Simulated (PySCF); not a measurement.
# Two runs on CW

System: CW, multiplicity 3, SMILES [C]#[W].
Method of run 1: UKS LDA/def2-SVP (PySCF 2.14.0).

Text and figures count atoms from 1; the logs count them from 0 in places.

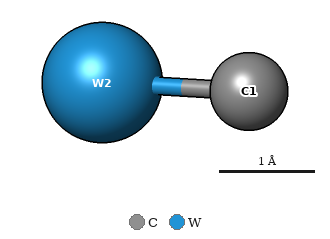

**Figure 1.** The structure (ball-and-stick view, seen at a tilt; atoms are numbered from 1 in the order of the input). Sticks mark near contacts. Bond lengths as drawn: C–W 1.72 Å.

The input, run 1:
```python
import json, numpy as np
from pyscf import gto, scf, dft, mp, cc, lib
mol = gto.M(atom="""
C     -0.000000    -0.000000     0.085954
W      0.000000     0.000000     1.808202
""", basis='def2-SVP', ecp={'W': 'def2-SVP'}, charge=0, spin=2, verbose=3, max_memory=4000)
def mean_field(mol):
    mf = dft.UKS(mol, xc='lda,pw')
    mf.grids.level = 3
    mf.conv_tol = 1e-9; mf.chkfile = None; mf.max_cycle = 100
    return mf
last = {}
def solved(mol):
    mf = mean_field(mol); mf.kernel(last.get('dm'))
    if not mf.converged: mf = mf.newton().run(mf.mo_coeff, mf.mo_occ).undo_soscf()
    for _ in range(2 if mol.verbose or not last else 0):   # follow an internal instability downhill
        mo, _, stable, _ = mf.stability(return_status=True)
        if stable: break
        mf.kernel(mf.make_rdm1(mo, mf.mo_occ))
        if not mf.converged: mf = mf.newton().run(mf.mo_coeff, mf.mo_occ).undo_soscf()
    assert mf.converged
    last['dm'] = mf.make_rdm1()
    return mf
out = {}
def energy(mol, gradient=False):
    mf = out['mf'] = solved(mol)
    e = mf.e_tot
    out.update(e=e, ref=mf.e_tot)
    if not gradient: return e
    return e, mf.nuc_grad_method().kernel()
from pyscf.geomopt import as_pyscf_method, geometric_solver
def step(mol):
    mol.verbose = 0; e, g = energy(mol, True)
    print('step  E = %.8f Eh   largest gradient = %.2e Eh/bohr' % (e, abs(g).max()), flush=True); out.setdefault('path', []).append(e)
    return e, g
done, mol = geometric_solver.kernel(as_pyscf_method(mol, step), maxsteps=150, convergence_gmax=3.9e-05, convergence_grms=2.6e-05, convergence_dmax=0.002, convergence_drms=1.3e-03, convergence_energy=1e-06, logIni='quiet.ini')
assert done
print('relaxation converged; final geometry (angstrom):')
print(mol.tostring('raw'))
mol.verbose = 3
print('Total energy: %.8f Eh' % energy(mol))
mf = out.pop('mf')
out['s2'] = mf.spin_square()[0]
out['dipole'] = mf.dip_moment(unit='Debye').tolist()
out['x'] = mol.atom_coords(unit='angstrom').tolist()
json.dump(out, open('result.json', 'w'))
```

Launched with:
```bash
OMP_NUM_THREADS=2 python input.py
```

Hardware: 2 threads of AMD EPYC (Zen 3), 189 GiB of memory available, shared host.

Output (run 1):
```
step  E = -104.44472745 Eh   largest gradient = 1.69e-02 Eh/bohr
step  E = -104.44498043 Eh   largest gradient = 7.66e-03 Eh/bohr
step  E = -104.44503705 Eh   largest gradient = 4.35e-04 Eh/bohr
step  E = -104.44503723 Eh   largest gradient = 1.07e-05 Eh/bohr
relaxation converged; final geometry (angstrom):
C           0.00000000       -0.00000000        0.09518573
W          -0.00000000        0.00000000        1.79846442
converged SCF energy = -104.44503723316  <S^2> = 2.0150182  2S+1 = 3.0099955
<class 'pyscf.dft.uks.UKS'> wavefunction is stable in the internal stability analysis
Total energy: -104.44503723 Eh
Dipole moment(X, Y, Z, Debye): -0.00000,  0.00000,  3.85726
```

The input of run 2 differs as follows (lines with − go, lines with + come):
```diff
-    mf = dft.UKS(mol, xc='lda,pw')
+    mf = dft.UKS(mol, xc='pbe')
+    mf.disp = "d4"
```

How does run 2 compare with run 1?

The total energies belong to different methods, so their difference says nothing on which is more stable or more accurate. The functional changes from lda,pw to PBE.

Output (run 2):
```
step  E = -104.92144055 Eh   largest gradient = 6.99e-05 Eh/bohr
step  E = -104.92144056 Eh   largest gradient = 2.46e-05 Eh/bohr
relaxation converged; final geometry (angstrom):
C           0.00000093       -0.00000165        0.08582834
W          -0.00000093        0.00000165        1.80818177
converged SCF energy = -104.921440561185  <S^2> = 2.0291419  2S+1 = 3.0193655
<class 'pyscf.dft.uks.UKS'> wavefunction is stable in the internal stability analysis
Total energy: -104.92144056 Eh
Dipole moment(X, Y, Z, Debye): -0.00000,  0.00001,  3.91779
```

The two runs side by side:

```csv
quantity,run 1,run 2
outcome,converged,converged
total energy (hartree),−104.445037,−104.921441
⟨S²⟩,2.015,2.029
wall time (shared host),24 s,30 s
```
